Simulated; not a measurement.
# CH₆B₂ (SMILES BCB): what the fields show

The calculation's input:

```
crystal:
  periodic: [false, false, false]
  atoms:
    - {symbol: C, position_ang: [-1.500571, -0.626116, 0.429101]}
    - {symbol: B, position_ang: [-2.685347, -1.602885, 0.183970]}
    - {symbol: B, position_ang: [-0.908401, -0.227233, -0.952140]}
    - {symbol: H, position_ang: [-3.651959, -1.234536, -0.444038]}
    - {symbol: H, position_ang: [-2.659888, -2.740255, 0.595988]}
    - {symbol: H, position_ang: [-0.766118, -0.962815, 1.170695]}
    - {symbol: H, position_ang: [-2.021252, 0.304796, 0.743518]}
    - {symbol: H, position_ang: [0.229977, -0.505116, -1.253650]}
    - {symbol: H, position_ang: [-1.595397, 0.359397, -1.757315]}
basis:
  gaussian:
    orbitals: def2-TZVPD
hamiltonian:
  xc: pbe0
output: {forces: true, orbitals: {seedname: orbitals}}
```

Command:

```sh
dft run input.yaml --threads 1 --pin off --max-ram 2610MiB --events-out events.jsonl --progress --plain --runs-dir runs
```

Geometry: PBE0-D3(BJ)/def2-SVP.

Computed with an electronic-structure code, isolated molecule in a Gaussian basis; Kohn-Sham density functional theory, functional PBE0.

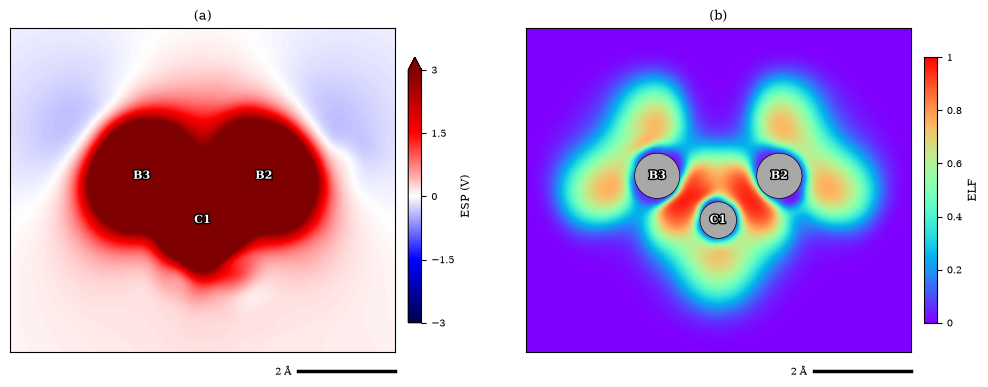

Figure 1. (a) electrostatic potential; (b) electron localisation function on the plane of atoms B2, C1 and B3. Grey discs cover the atomic cores in the ELF map.

### Describe what can be read from this map.

The plane passes through C and B nuclei. C–B (1.55 Å): the ELF peaks at about 0.95 between the atoms, as expected for a shared electron pair. In this plane, outside the dense part of the molecule, the potential is most negative (−0.4 V) near H5, which lies off the plane.

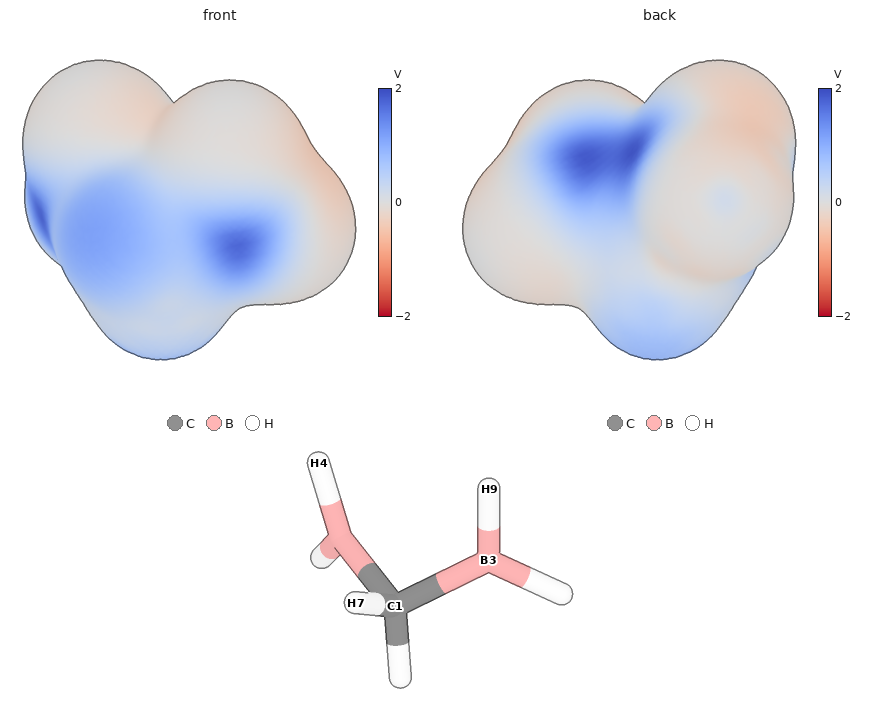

Figure 2. The molecular electrostatic potential painted on the density surface at 0.002 e/bohr³, seen from the front and from behind; red is negative and blue positive. The bare structure is drawn below in the same view.

### Where is the surface potential most negative and most positive?

The most negative region (about −0.4 V, or −9 kcal/mol for a unit charge) lies over H4, the most positive (about +1.8 V, or +42 kcal/mol for a unit charge) over B2 and B3.

### How polar is the molecule by this calculation?

Its dipole moment is 0.81 D.

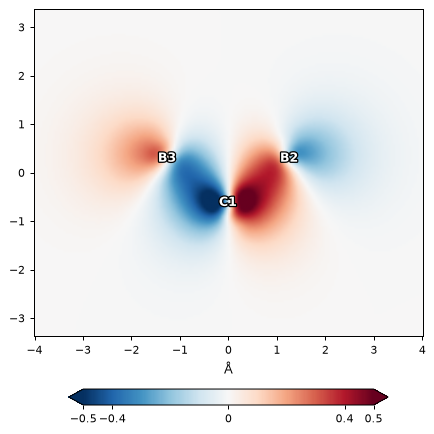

Figure 3. The HOMO−1 on the plane of atoms B2, C1 and B3 (values in Å⁻³ᐟ²; the overall sign is arbitrary).

### Describe this orbital and give its energy.

It lies mainly on C1 (about 25 %), B2 (about 20 %), B3 (about 20 %), H5 (about 15 %) and H8 (about 15 %). Its energy is −9.08 eV.

Run time: the run behind this (9 atoms in its input) took 9.9 s on one thread of Intel Xeon at 2.5 GHz (Skylake/Cascade Lake). The host was shared, so the time is rough. The program was a development build.
